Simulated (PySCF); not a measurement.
# From one method to the next for SbC⁻

Aim: see what other levels and later steps give for SbC⁻.

Computed with PySCF 2.14.0. Level: each script names its method and basis.

3 further runs of the same task are left out: 2 for a known fault of the program, 1 that didn't finish.

## Step 1: The system as given

SbC⁻: 2 atoms, charge -1, spin multiplicity 1.

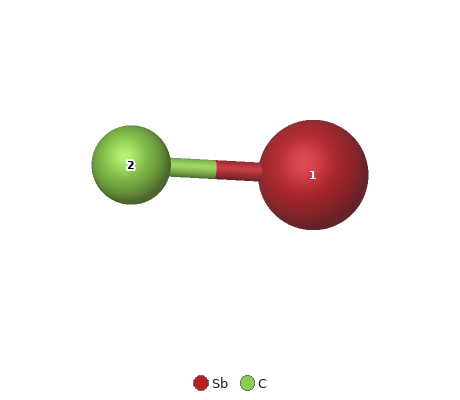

As it starts; antimony red, carbon green; atoms are numbered from 1 in the order of the file.

## Step 2: Base script

input.py reads:

```python
from pyscf import gto, scf, mp

mol = gto.M(
    atom='Sb 0 0 0; C 0 0 1.957',
    basis='ano-rcc-vdzp',
    charge=-1,
    spin=0,
    symmetry=True,
    verbose=4,
)
mf = scf.RHF(mol)
mf = mf.sfx2c1e()
mf.kernel()
mp.MP2(mf, frozen=19).kernel()
mf.dip_moment()
print('orbital energies (hartree):', mf.mo_energy[..., max(0, mol.nelec[1]-3):mol.nelec[0]+3].round(4))
```

Command:

```
OMP_NUM_THREADS=1 python input.py
```

Log:

```text
PySCF version 2.14.0

[INPUT] verbose = 4
[INPUT] num. atoms = 2
[INPUT] num. electrons = 58
[INPUT] charge = -1
[INPUT] spin (= nelec alpha-beta = 2S) = 0
[INPUT] symmetry True subgroup None
[INPUT] Mole.unit = angstrom
[INPUT] Symbol           X                Y                Z      unit          X                Y                Z       unit  Magmom
[INPUT]  1 Sb     0.000000000000   0.000000000000   0.000000000000 AA    0.000000000000   0.000000000000   0.000000000000 Bohr   0.0
[INPUT]  2 C      0.000000000000   0.000000000000   1.957000000000 AA    0.000000000000   0.000000000000   3.698194025774 Bohr   0.0

nuclear repulsion = 82.7430896992948
point group symmetry = Coov
symmetry origin: [0.         0.         0.38928358]
symmetry axis x: [1. 0. 0.]
symmetry axis y: [0. 1. 0.]
symmetry axis z: [0. 0. 1.]
num. orbitals of irrep A1 = 21
num. orbitals of irrep E1x = 12
num. orbitals of irrep E1y = 12
num. orbitals of irrep E2x = 5
num. orbitals of irrep E2y = 5
num. orbitals of irrep E3x = 1
num. orbitals of irrep E3y = 1
number of shells = 7
number of NR pGTOs = 240
number of NR cGTOs = 57
basis = ano-rcc-vdzp
ecp = {}

******** <class 'pyscf.x2c.sfx2c1e.sfX2C1eSymAdaptedRHF'> ********
method = sfX2C1eSymAdaptedRHF
initial guess = minao
damping factor = 0
level_shift factor = 0
DIIS = <class 'pyscf.scf.diis.CDIIS'>
diis_start_cycle = 1
diis_space = 8
diis_damp = 0
SCF conv_tol = 1e-09
SCF conv_tol_grad = None
SCF max_cycles = 50
direct_scf = True
direct_scf_tol = 1e-13

******** <class 'pyscf.x2c.sfx2c1e.SpinFreeX2CHelper'> ********
approx = 1e
xuncontract = 1
Freeze 0 electrons in irreps []
    58 free electrons in irreps A1 E1x E1y E2x E2y E3x E3y
Set gradient conv threshold to 3.16228e-05
Initial guess from minao.
init E= -6515.49326913717
HOMO (A1) = -0.188072669453759  LUMO (E1y) = -0.0138213451875799  gap/eV = 4.74162
cycle= 1 E= -6515.66177884792  delta_E= -0.169  |g|= 0.182  |ddm|= 2.26
HOMO (E1y) = -0.0714916818282458  LUMO (E1y) = 0.275619881160282  gap/eV = 9.44539
cycle= 2 E= -6515.67427042021  delta_E= -0.0125  |g|= 0.138  |ddm|= 0.543
HOMO (E1y) = -0.0759098318264178  LUMO (E1y) = 0.28128126634513  gap/eV = 9.71966
cycle= 3 E= -6515.67956766721  delta_E= -0.0053  |g|= 0.0673  |ddm|= 0.211
HOMO (E1y) = -0.0854711649049658  LUMO (E1y) = 0.270576341432788  gap/eV = 9.68855
cycle= 4 E= -6515.68139771664  delta_E= -0.00183  |g|= 0.0241  |ddm|= 0.138
HOMO (E1y) = -0.0843858066764938  LUMO (E1y) = 0.272654341320475  gap/eV = 9.71556
cycle= 5 E= -6515.68188540275  delta_E= -0.000488  |g|= 0.0121  |ddm|= 0.0843
HOMO (E1y) = -0.083203303033478  LUMO (E1y) = 0.273809669378514  gap/eV = 9.71482
cycle= 6 E= -6515.68204502284  delta_E= -0.00016  |g|= 0.00489  |ddm|= 0.0651
HOMO (E1y) = -0.0834516820999491  LUMO (E1y) = 0.273361856880965  gap/eV = 9.70939
cycle= 7 E= -6515.68207057451  delta_E= -2.56e-05  |g|= 0.00127  |ddm|= 0.0286
HOMO (E1y) = -0.0833781239145313  LUMO (E1y) = 0.273472194852658  gap/eV = 9.71039
cycle= 8 E= -6515.68207280337  delta_E= -2.23e-06  |g|= 0.00034  |ddm|= 0.00933
HOMO (E1y) = -0.0833912035026456  LUMO (E1y) = 0.273427983092071  gap/eV = 9.70954
cycle= 9 E= -6515.68207286497  delta_E= -6.16e-08  |g|= 2.46e-05  |ddm|= 0.00119
HOMO (E1y) = -0.0833955262971164  LUMO (E1y) = 0.273425302556487  gap/eV = 9.70959
cycle= 10 E= -6515.68207286528  delta_E= -3.18e-10  |g|= 3.82e-06  |ddm|= 5.36e-05
HOMO (E1y) = -0.083394774569022  LUMO (E1y) = 0.273425558888315  gap/eV = 9.70958
Extra cycle  E= -6515.68207286528  delta_E= 1.82e-12  |g|= 1.98e-06  |ddm|= 8.47e-06
converged SCF energy = -6515.68207286528

******** <class 'pyscf.mp.mp2.RMP2'> ********
nocc = 10, nmo = 38
frozen orbitals 19
E(RMP2) = -6516.26177666842  E_corr = -0.579703803138623
E(SCS-RMP2) = -6516.19851798772  E_corr = -0.516445122440405
E_corr(same-spin) = -0.206768586145318
E_corr(oppo-spin) = -0.372935216993305
Dipole moment(X, Y, Z, Debye): -0.00000,  0.00000, -4.70008
orbital energies (hartree): [-0.1367 -0.0834 -0.0834  0.2734  0.2734  0.3433]
```

Wall time 12 s (1 thread of Arm Neoverse N1, shared host); peak memory 0.15 GiB.

Base result: E(SCF) = -6515.682073 Eh, 10 cycles, E(MP2) − E(SCF) = -0.57970 Eh.

The bond length is a typed value, not an optimised one. The dipole of an ion depends on the origin.

## Step 3: MP2

Variant 1 changes frozen orbitals: 19 → none.

Changes to input.py since step 2:

```diff
@@ -13,3 +13,3 @@
 mf.kernel()
-mp.MP2(mf, frozen=19).kernel()
+mp.MP2(mf).kernel()
 mf.dip_moment()
```

Command:

```
OMP_NUM_THREADS=1 python input.py
```

Log:

```text
[... 54 set-up lines left out, the same as in an earlier log ...]
init E= -6515.49326913717
HOMO (A1) = -0.188072669453759  LUMO (E1y) = -0.0138213451875799  gap/eV = 4.74162
cycle= 1 E= -6515.66177884792  delta_E= -0.169  |g|= 0.182  |ddm|= 2.26
HOMO (E1y) = -0.0714916818282458  LUMO (E1y) = 0.275619881160282  gap/eV = 9.44539
cycle= 2 E= -6515.67427042021  delta_E= -0.0125  |g|= 0.138  |ddm|= 0.543
HOMO (E1y) = -0.0759098318264178  LUMO (E1y) = 0.28128126634513  gap/eV = 9.71966
cycle= 3 E= -6515.67956766721  delta_E= -0.0053  |g|= 0.0673  |ddm|= 0.211
HOMO (E1y) = -0.0854711649049658  LUMO (E1y) = 0.270576341432788  gap/eV = 9.68855
cycle= 4 E= -6515.68139771664  delta_E= -0.00183  |g|= 0.0241  |ddm|= 0.138
HOMO (E1y) = -0.0843858066764938  LUMO (E1y) = 0.272654341320475  gap/eV = 9.71556
cycle= 5 E= -6515.68188540275  delta_E= -0.000488  |g|= 0.0121  |ddm|= 0.0843
HOMO (E1y) = -0.083203303033478  LUMO (E1y) = 0.273809669378514  gap/eV = 9.71482
cycle= 6 E= -6515.68204502284  delta_E= -0.00016  |g|= 0.00489  |ddm|= 0.0651
HOMO (E1y) = -0.0834516820999491  LUMO (E1y) = 0.273361856880965  gap/eV = 9.70939
cycle= 7 E= -6515.68207057451  delta_E= -2.56e-05  |g|= 0.00127  |ddm|= 0.0286
HOMO (E1y) = -0.0833781239145313  LUMO (E1y) = 0.273472194852658  gap/eV = 9.71039
cycle= 8 E= -6515.68207280337  delta_E= -2.23e-06  |g|= 0.00034  |ddm|= 0.00933
HOMO (E1y) = -0.0833912035026456  LUMO (E1y) = 0.273427983092071  gap/eV = 9.70954
cycle= 9 E= -6515.68207286497  delta_E= -6.16e-08  |g|= 2.46e-05  |ddm|= 0.00119
HOMO (E1y) = -0.0833955262971164  LUMO (E1y) = 0.273425302556487  gap/eV = 9.70959
cycle= 10 E= -6515.68207286528  delta_E= -3.18e-10  |g|= 3.82e-06  |ddm|= 5.36e-05
HOMO (E1y) = -0.083394774569022  LUMO (E1y) = 0.273425558888315  gap/eV = 9.70958
Extra cycle  E= -6515.68207286528  delta_E= 1.82e-12  |g|= 1.98e-06  |ddm|= 8.47e-06
converged SCF energy = -6515.68207286528

******** <class 'pyscf.mp.mp2.RMP2'> ********
nocc = 29, nmo = 57
E(RMP2) = -6516.34423805562  E_corr = -0.66216519033644
E(SCS-RMP2) = -6516.27471341021  E_corr = -0.592640544923236
E_corr(same-spin) = -0.233028096323644
E_corr(oppo-spin) = -0.429137094012795
Dipole moment(X, Y, Z, Debye): -0.00000,  0.00000, -4.70008
orbital energies (hartree): [-0.1367 -0.0834 -0.0834  0.2734  0.2734  0.3433]
```

Run time: 12 s. Hardware: 1 thread of Arm Neoverse N1, shared host.

Outcome: E(SCF) = -6515.682073 Eh (no change), 10 cycles, E(MP2) − E(SCF) = -0.66217 Eh.

(Continued in part 2 of 3.)
